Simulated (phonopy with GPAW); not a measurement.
# Atomic motion in the optical modes of VSe₂

A single layer of VSe₂ with a hexagonal cell, 3.1 Å from its lowest to its highest nuclei. Drawn are two of the zone-centre modes. The arrows give direction and relative size of each atom's displacement. Modes computed with LDA in GPAW and phonopy by finite displacements in a 1 × 1 × 1 supercell (15 × 15 × 1 k-points for the unit cell).

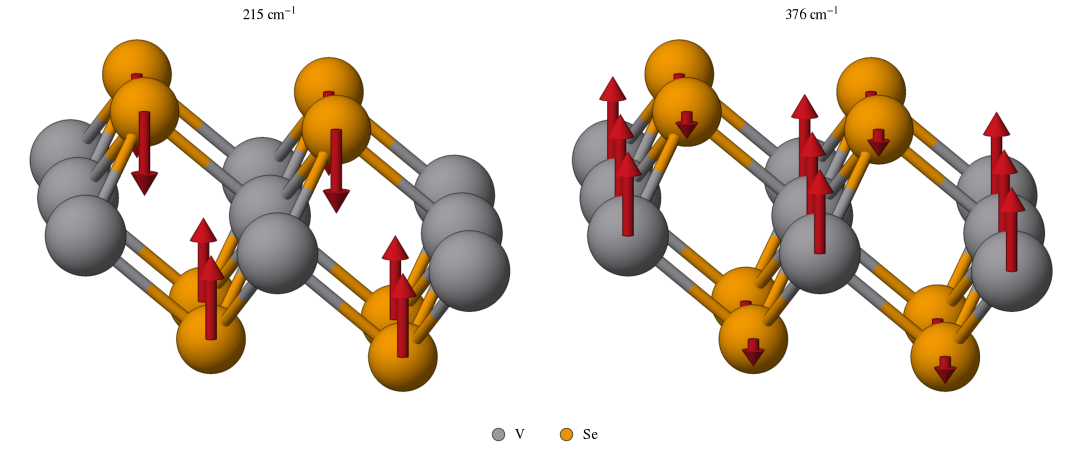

- The mode at 215 cm⁻¹: only Se atoms move.
- The mode at 376 cm⁻¹: V has 76 % of the kinetic energy.

The run is spin-polarised.

Measured cost: 8.2 min on 4 MPI ranks of Arm Neoverse V2, shared host (GPAW, forces on displaced supercells, LDA, spin-polarised, VSe2, 3 atoms, k-mesh 15×15×1, supercell 1×1×1).
